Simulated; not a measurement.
# Geometry relaxation, with input and output: Si$_{2}$H$_{6}$O (part 1 of 2)

The run: geometry relaxation of Si$_{2}$H$_{6}$O. Method and program: RKS B3LYP/6-31G*.

The input holds or restrains some coordinates. It belongs to a series of runs on one base structure; here: pulled along the bonds that form and break, towards end B.

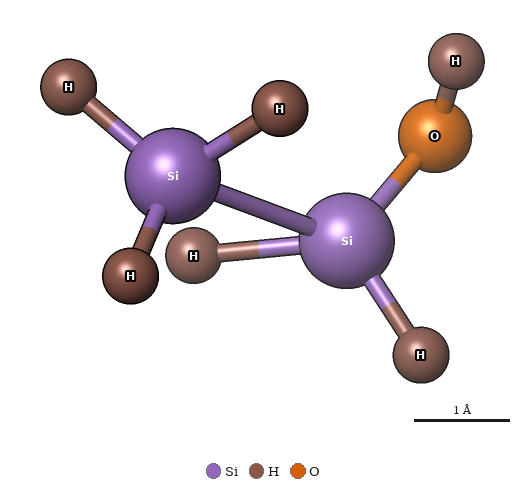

**Figure 1.** The starting structure (ball-and-stick view, seen at a tilt). Bond lengths as drawn: H–O 1.01 Å, H–Si 1.46 to 1.66 Å, O–Si 1.68 Å and Si–Si 2.42 Å.

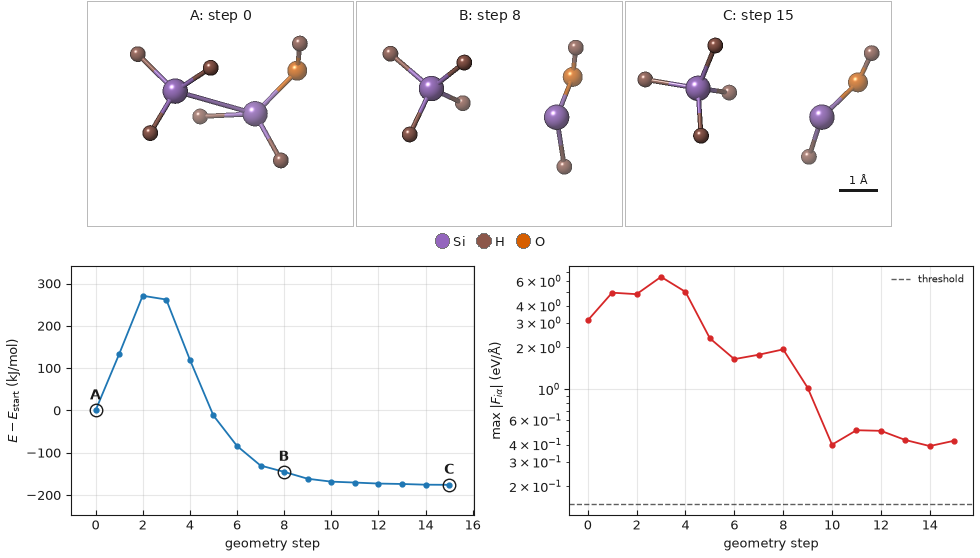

**Figure 2.** Frames of the restrained relaxation (ball-and-stick view, seen at a tilt) above the curves, on which the letters mark them (the first geometry is step 0 here and step 1 in the log).

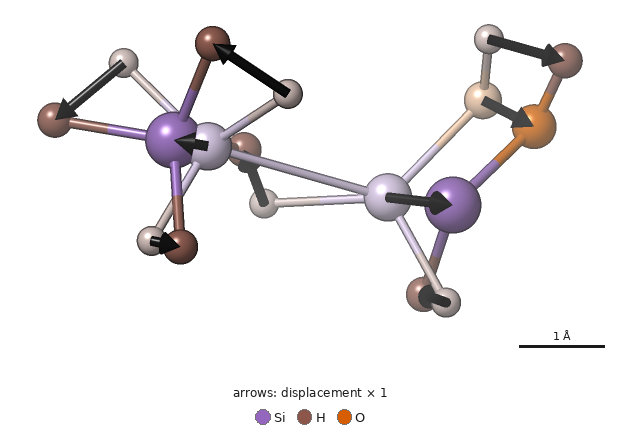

**Figure 3.** Start (faint) and end (solid) with the displacements as black arrows, at true length (ball-and-stick view, seen at a tilt). The two geometries are laid on each other by the best rigid fit. The energy falls by 175.6 kJ/mol in 15 geometry steps. The largest force component goes from 3.1 to 0.43 eV/Å. H3 moves most after the best rigid fit: 1.07 Å. By element the largest moves are H 1.07 Å, Si 0.93 Å, O 0.68 Å. Among the contacts that change: Si1–Si2 2.420 → 3.424 Å, Si1–H6 1.660 → 2.659 Å, Si2–H6 2.001 → 1.472 Å, Si1–H7 1.459 → 1.528 Å. New bonds form: Si2–H6 (2.00 → 1.47 Å). Bonds break: Si1–H6 (1.66 → 2.66 Å), Si1–Si2 (2.42 → 3.42 Å). Among the angles that change: H7–Si1–O8 109.5° → 95.5°, Si1–O8–H9 109.5° → 112.3°. (Atoms are counted from 1 in the order of the input.)

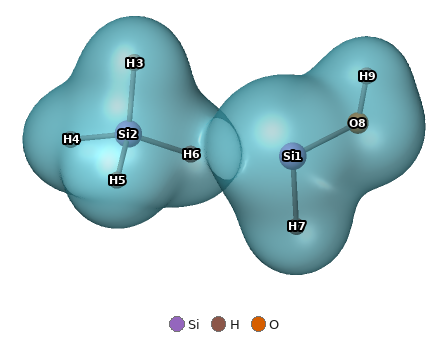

**Figure 4.** Isosurface of the total electron density at 0.06 e/Å³ (cyan), seen face on. At this value the surface is in one piece. On the grid the lowest density along these lines, outside the cores, is 0.08 e/Å³ (Si···Si, 3.42 Å), 0.89 e/Å³ (Si–O, 1.68 Å), 2.3 e/Å³ (O–H, 0.97 Å) and 0.77 e/Å³ (Si–H, 1.47 Å).

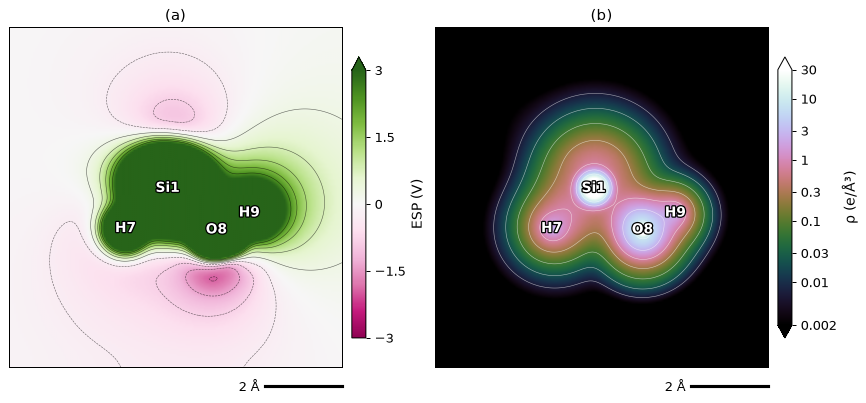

**Figure 5.** (a) molecular electrostatic potential; (b) total electron density on the plane of atoms H7, Si1 and O8. Si–O (1.68 Å): ρ is about 1 e/Å³ halfway. O–H (0.97 Å): ρ at the midpoint is about 3.5 e/Å³, with its minimum of 2.3 e/Å³ about 0.8 Å from O.

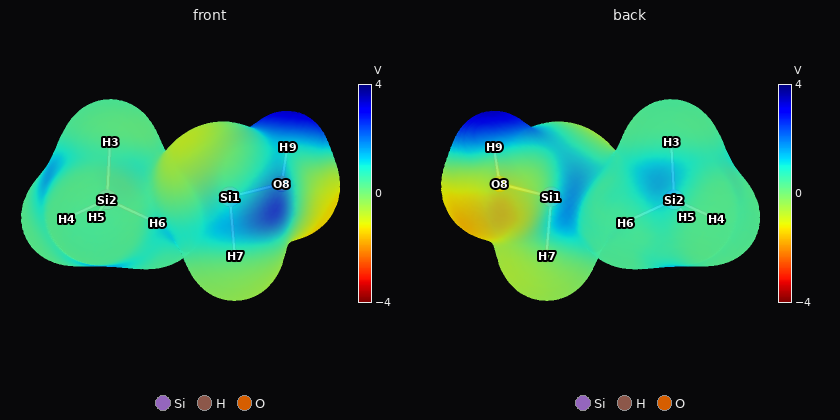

**Figure 6.** The electrostatic potential painted on the density surface at 0.004 e/bohr³, seen at a tilt and from behind; red is negative and blue positive.

The input and output of the run follow.

The input:
```yaml
crystal:
  periodic: [false, false, false]
  atoms:
    - { symbol: Si, position_ang: [0.0, 0.0, 0.0] }
    - { symbol: Si, position_ang: [1.3097, 0.0, 2.0349] }
    - { symbol: H, position_ang: [-0.0051, -0.4067, 2.5222] }
    - { symbol: H, position_ang: [2.3193, -0.9353, 2.5222] }
    - { symbol: H, position_ang: [1.6149, 1.342, 2.5222] }
    - { symbol: H, position_ang: [1.6588, 0.0, 0.0648] }
    - { symbol: H, position_ang: [-0.6877, 1.1914, -0.4862] }
    - { symbol: O, position_ang: [-0.7913, -1.3709, -0.5594] }
    - { symbol: H, position_ang: [-1.2459, -1.8365, 0.2129] }
basis:
  gaussian: { orbitals: "6-31G*" }
hamiltonian:
  xc: b3lyp
relax:
  f_tol: 0.15
  max_steps: 25
  restrain:
    - { distance: [1, 5], at: 1.46, k: 30.0 }
    - { distance: [0, 1], at: 3.42, k: 30.0 }
    - { distance: [0, 5], at: 2.66, k: 30.0 }
output:
  orbitals: {}
```

Run as:
```bash
dft run input.yaml --threads 1 --pin off --max-ram 2048MiB --backend cpu --events-out ev --progress --plain --runs-dir out
```

What the program printed:
```
The last accepted step is kept in [file] (removed where the run ends without a failure and the disk answers)
Engine: dft, aarch64-unknown-linux-gnu
Functional definition: B3LYP
  parameter a0 = 0.2
  parameter ax = 0.72
  parameter ac = 0.81
  exchange = (1 - a0 - ax)*slater_x + ax*b88_x + a0*exact_x
  correlation = (1 - ac)*vwn_rpa_c + ac*lyp_c
685 factors; integrals over basis functions are off by at most 7.2e-4 eV
mean field evaluation 1: about -17893.3145 eV, gradient 4.7e1 eV
mean field evaluation 2: about -17881.9957 eV, gradient 9.0e1 eV
mean field evaluation 4: about -17897.2611 eV, gradient 3.2e0 eV
mean field evaluation 8: about -17897.3149 eV, gradient 2.6e-2 eV
mean field -17897.31489276 eV, -657.7141910731 hartree, gradient 8.4e-6 eV, S^2 0.000000; 0 other end points of the search recorded, 0 dependent functions left out
the calculation of the forces begins
reference -17897.31514512 eV, -657.7142003473 hartree; 21, 21 occupied and 44, 44 virtual orbitals, 685 factors
relax step   1: F+E_penalty+E_count = -17897.31489276 eV  Δ(F+E_penalty+E_count) = +0.000e0 eV  max|allowed force component| = 3.130e0 eV/Å  E_restraint = 34.38652893 eV  max|allowed force component, restraints' pulls added| = 4.314e1 eV/Å  Δτ_max = 0.0000 Å  (25 SCF iters, accepted)
  distance Si 1 - H 5 = 2.0008 Å
  distance Si 0 - Si 1 = 2.4199 Å
  distance Si 0 - H 5 = 1.6601 Å
these checks for a lower state are left out or cut short: starts, cluster_reference, orbital_swaps, neighbouring_geometries, increment
685 factors; integrals over basis functions are off by at most 6.6e-4 eV
mean field evaluation 16: about -17895.4461 eV, gradient 9.0e0 eV
mean field -17895.93710782 eV, -657.6635584104 hartree, gradient 1.5e-5 eV, S^2 0.000000; 0 other end points of the search recorded, 0 dependent functions left out
[... from here on the field's lines of each further geometry are left out, up to the last ...]
relax step   2: F+E_penalty+E_count = -17895.93710782 eV  Δ(F+E_penalty+E_count) = +1.378e0 eV  max|allowed force component| = 4.957e0 eV/Å  E_restraint = 19.98291787 eV  max|allowed force component, restraints' pulls added| = 2.947e1 eV/Å  Δτ_max = 0.1949 Å  (30 SCF iters, accepted)
relax step   3: F+E_penalty+E_count = -17894.50530514 eV  Δ(F+E_penalty+E_count) = +1.432e0 eV  max|allowed force component| = 4.835e0 eV/Å  E_restraint = 9.12125951 eV  max|allowed force component, restraints' pulls added| = 1.860e1 eV/Å  Δτ_max = 0.1948 Å  (37 SCF iters, accepted)
relax step   4: F+E_penalty+E_count = -17894.59789458 eV  Δ(F+E_penalty+E_count) = -9.259e-2 eV  max|allowed force component| = 6.444e0 eV/Å  E_restraint = 2.36217477 eV  max|allowed force component, restraints' pulls added| = 9.185e0 eV/Å  Δτ_max = 0.1948 Å  (46 SCF iters, accepted)
relax step   5: F+E_penalty+E_count = -17896.06706902 eV  Δ(F+E_penalty+E_count) = -1.469e0 eV  max|allowed force component| = 5.026e0 eV/Å  E_restraint = 0.36123521 eV  max|allowed force component, restraints' pulls added| = 3.024e0 eV/Å  Δτ_max = 0.1983 Å  (30 SCF iters, accepted)
relax step   6: F+E_penalty+E_count = -17897.43696458 eV  Δ(F+E_penalty+E_count) = -1.370e0 eV  max|allowed force component| = 2.327e0 eV/Å  E_restraint = 0.15858923 eV  max|allowed force component, restraints' pulls added| = 1.839e0 eV/Å  Δτ_max = 0.1948 Å  (29 SCF iters, accepted)
relax step   7: F+E_penalty+E_count = -17898.18222064 eV  Δ(F+E_penalty+E_count) = -7.453e-1 eV  max|allowed force component| = 1.648e0 eV/Å  E_restraint = 0.06975913 eV  max|allowed force component, restraints' pulls added| = 1.648e0 eV/Å  Δτ_max = 0.1950 Å  (28 SCF iters, accepted)
relax step   8: F+E_penalty+E_count = -17898.66325032 eV  Δ(F+E_penalty+E_count) = -4.810e-1 eV  max|allowed force component| = 1.773e0 eV/Å  E_restraint = 0.03053952 eV  max|allowed force component, restraints' pulls added| = 1.773e0 eV/Å  Δτ_max = 0.1949 Å  (28 SCF iters, accepted)
relax step   9: F+E_penalty+E_count = -17898.81764493 eV  Δ(F+E_penalty+E_count) = -1.544e-1 eV  max|allowed force component| = 1.936e0 eV/Å  E_restraint = 0.01382863 eV  max|allowed force component, restraints' pulls added| = 1.576e0 eV/Å  Δτ_max = 0.1931 Å  (30 SCF iters, accepted)
relax step  10: F+E_penalty+E_count = -17898.98646934 eV  Δ(F+E_penalty+E_count) = -1.688e-1 eV  max|allowed force component| = 1.027e0 eV/Å  E_restraint = 0.00823720 eV  max|allowed force component, restraints' pulls added| = 8.827e-1 eV/Å  Δτ_max = 0.2000 Å  (27 SCF iters, accepted)
relax step  11: F+E_penalty+E_count = -17899.05729898 eV  Δ(F+E_penalty+E_count) = -7.083e-2 eV  max|allowed force component| = 3.993e-1 eV/Å  E_restraint = 0.00277579 eV  max|allowed force component, restraints' pulls added| = 3.947e-1 eV/Å  Δτ_max = 0.2000 Å  (27 SCF iters, accepted)
relax step  12: F+E_penalty+E_count = -17899.07952632 eV  Δ(F+E_penalty+E_count) = -2.223e-2 eV  max|allowed force component| = 5.071e-1 eV/Å  E_restraint = 0.00174837 eV  max|allowed force component, restraints' pulls added| = 3.683e-1 eV/Å  Δτ_max = 0.1970 Å  (27 SCF iters, accepted)
relax step  13: F+E_penalty+E_count = -17899.10429699 eV  Δ(F+E_penalty+E_count) = -2.477e-2 eV  max|allowed force component| = 5.022e-1 eV/Å  E_restraint = 0.00225229 eV  max|allowed force component, restraints' pulls added| = 2.877e-1 eV/Å  Δτ_max = 0.2000 Å  (26 SCF iters, accepted)
relax step  14: F+E_penalty+E_count = -17899.11454438 eV  Δ(F+E_penalty+E_count) = -1.025e-2 eV  max|allowed force component| = 4.314e-1 eV/Å  E_restraint = 0.00304990 eV  max|allowed force component, restraints' pulls added| = 2.397e-1 eV/Å  Δτ_max = 0.1914 Å  (26 SCF iters, accepted)
relax step  15: F+E_penalty+E_count = -17899.13198742 eV  Δ(F+E_penalty+E_count) = -1.744e-2 eV  max|allowed force component| = 3.901e-1 eV/Å  E_restraint = 0.00268123 eV  max|allowed force component, restraints' pulls added| = 1.526e-1 eV/Å  Δτ_max = 0.2000 Å  (27 SCF iters, accepted)
the calculation of the forces begins
reference -17899.13560694 eV, -657.7811010850 hartree; 21, 21 occupied and 44, 44 virtual orbitals, 685 factors
relax step  16: F+E_penalty+E_count = -17899.13535096 eV  Δ(F+E_penalty+E_count) = -3.364e-3 eV  max|allowed force component| = 4.261e-1 eV/Å  E_restraint = 0.00227935 eV  max|allowed force component, restraints' pulls added| = 7.379e-2 eV/Å  Δτ_max = 0.1126 Å  (28 SCF iters, accepted)
  distance Si 1 - H 5 = 1.4717 Å
  distance Si 0 - Si 1 = 3.4236 Å
  distance Si 0 - H 5 = 2.6588 Å
685 factors; integrals over basis functions are off by at most 7.4e-4 eV
mean field evaluation 128: about -17899.1354 eV, gradient 1.9e-5 eV
mean field -17899.13535096 eV, -657.7810916781 hartree, gradient 1.9e-5 eV, S^2 0.000000; 1 other end points of the search recorded, 0 dependent functions left out
the calculation of the forces begins
reference -17899.13560694 eV, -657.7811010850 hartree; 21, 21 occupied and 44, 44 virtual orbitals, 685 factors
Total energy: -17899.13560694 eV, -657.7811010850 hartree
Atom 0 at    -0.913665     0.163689     0.008361 Å, force    -0.120445     0.014184     0.008365 eV/Å
Atom 1 at     1.648072    -0.020084     2.272134 Å, force     0.087679     0.087815     0.426123 eV/Å
Atom 2 at     0.759751    -0.876899     3.094578 Å, force     0.009760    -0.007778    -0.000650 eV/Å
Atom 3 at     3.060754    -0.219499     2.693118 Å, force     0.009747     0.004547     0.005001 eV/Å
Atom 4 at     1.273246     1.406488     2.426646 Å, force     0.004847     0.005161    -0.006843 eV/Å
Atom 5 at     1.542714    -0.401345     0.854555 Å, force    -0.040114    -0.096976    -0.361980 eV/Å
Atom 6 at    -0.019987     0.857127    -1.019195 Å, force     0.023733    -0.010814    -0.037659 eV/Å
Atom 7 at    -1.293621    -1.148153    -0.969570 Å, force     0.026276    -0.010369    -0.035157 eV/Å
Atom 8 at    -1.884563    -1.777322    -0.527027 Å, force    -0.001482     0.014231     0.002800 eV/Å
Dipole moment:    -0.100429    -0.156536     0.194029 e Å
```

The B3LYP/6-31G* relaxation behind this (9 atoms in its input) took 48 s of wall time on one thread of Arm Neoverse V1, with a peak memory of 0.12 GiB. The host was shared, so the time is rough. The program was a development build.
